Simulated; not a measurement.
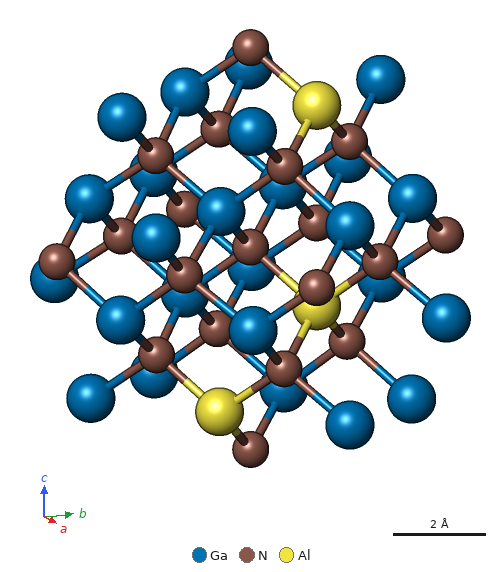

This is the input geometry for a relaxation of solid Ga28N32Al4 (a generated structure, set up in P1). A ball-and-stick model of the atoms within 5.0 Å of the atom that moves most (axes of the cell of the calculation), seen slightly off an axis.

All numbers below come from DFT, PBEsol, PAW, plane waves.

(plane-wave cutoff 420 eV; k-point mesh 1 × 1 × 1; mesh shifted by (0.25, 0.25, 0.25); no spin polarisation; cell relaxed at fixed shape; force threshold 0.03 eV/Å; at most 80 steps)

```
CELL_PARAMETERS angstrom
8.96735 0.00000 0.00000
0.00000 8.96735 0.00000
0.00000 0.00000 8.96735
ATOMIC_POSITIONS crystal
Ga 0.99911 0.00206 0.00044
Ga 0.00318 0.00054 0.49718
Ga 0.00064 0.49798 0.99766
Ga 0.00136 0.50225 0.49957
Ga 0.49964 0.00199 0.99548
Ga 0.49808 0.00011 0.50074
Ga 0.49978 0.50490 0.00257
Ga 0.49804 0.50161 0.49897
Ga 0.24707 0.24708 0.00106
Ga 0.25077 0.25106 0.50109
Ga 0.24897 0.75336 0.99800
Ga 0.25189 0.75061 0.49967
Ga 0.74938 0.24597 0.00033
Ga 0.74871 0.24847 0.49934
Ga 0.74934 0.75469 0.49945
Ga 0.24859 0.00453 0.24851
Ga 0.24943 0.99642 0.75038
Ga 0.24737 0.49764 0.25163
Ga 0.25323 0.50157 0.74922
Ga 0.74886 0.49700 0.24624
Ga 0.75039 0.49979 0.75123
Ga 0.00073 0.24974 0.25069
Ga 0.00370 0.75115 0.25319
Ga 0.00223 0.74957 0.74834
Ga 0.49861 0.25352 0.25202
Ga 0.49735 0.25230 0.74613
Ga 0.49866 0.74813 0.24820
Ga 0.50109 0.74669 0.74878
N 0.12469 0.12158 0.12263
N 0.12890 0.12366 0.62596
N 0.12785 0.62312 0.12426
N 0.12500 0.62009 0.62505
N 0.62565 0.12172 0.12815
N 0.62774 0.12732 0.62523
N 0.62452 0.63155 0.12667
N 0.62540 0.62915 0.62254
N 0.37288 0.37400 0.12247
N 0.37426 0.37408 0.62339
N 0.37729 0.87199 0.12751
N 0.37256 0.87761 0.62279
N 0.87528 0.37815 0.12308
N 0.87754 0.37703 0.62556
N 0.87643 0.87409 0.12494
N 0.87405 0.87695 0.62791
N 0.37807 0.12770 0.37397
N 0.37306 0.12820 0.87496
N 0.37341 0.62645 0.37360
N 0.37694 0.62673 0.87828
N 0.87248 0.12214 0.37436
N 0.87250 0.12619 0.87543
N 0.87273 0.61917 0.37460
N 0.87329 0.62474 0.87613
N 0.12400 0.37188 0.37473
N 0.12611 0.37613 0.87552
N 0.12070 0.87520 0.37452
N 0.12751 0.87396 0.87338
N 0.62519 0.37516 0.37552
N 0.62354 0.37674 0.87582
N 0.61962 0.87522 0.37757
N 0.62463 0.87409 0.87513
Al 0.74836 0.75170 0.00130
Al 0.74870 0.00166 0.24812
Al 0.75240 0.00071 0.74792
Al 0.99773 0.25343 0.74723
```

Question: What does the optimiser find from here?

Answer: The energy falls by 0.953 eV per cell of the calculation in 3 geometry steps. The largest force component goes from 1.3 to 0.027 eV/Å. The pressure goes from 0.31 to 0.02 GPa. The largest move relative to the cell is that of N59, 0.096 Å along [3 1 −2]. Largest moves by element: N 0.096 Å, Ga 0.066 Å, Al 0.044 Å. The volume changes by −0.1 %, with a = b = c 8.967 → 8.965 Å (0.0 %). Near-neighbour distances that change, for instance: N59–Al62 1.993 → 1.895 Å, N60–Al63 1.976 → 1.901 Å, Ga23–N55 1.877 → 1.948 Å, Ga27–N35 1.885 → 1.950 Å. Bond angles that change, for instance: Al61–N43–Al62 107.9° → 112.1°, Ga4–N51–Ga23 106.8° → 110.3°, Ga15–N59–Al62 107.4° → 110.7°. The space group stays P1 (No. 1). The run took 5.6 s on 1 × NVIDIA GB300 Max-Q with 8 threads of Arm Neoverse-V2, peak memory 1.9 GiB.

The end point in the same view:

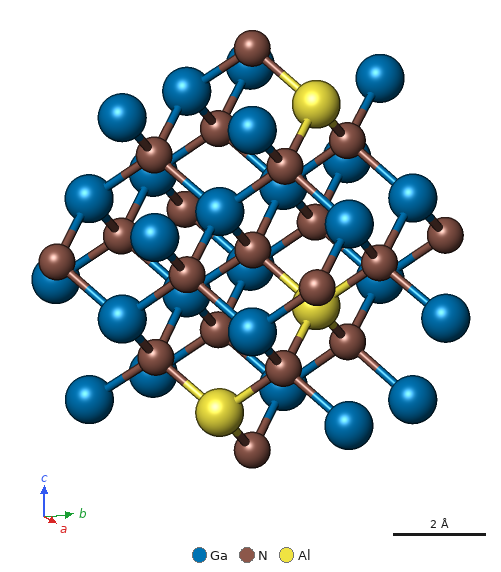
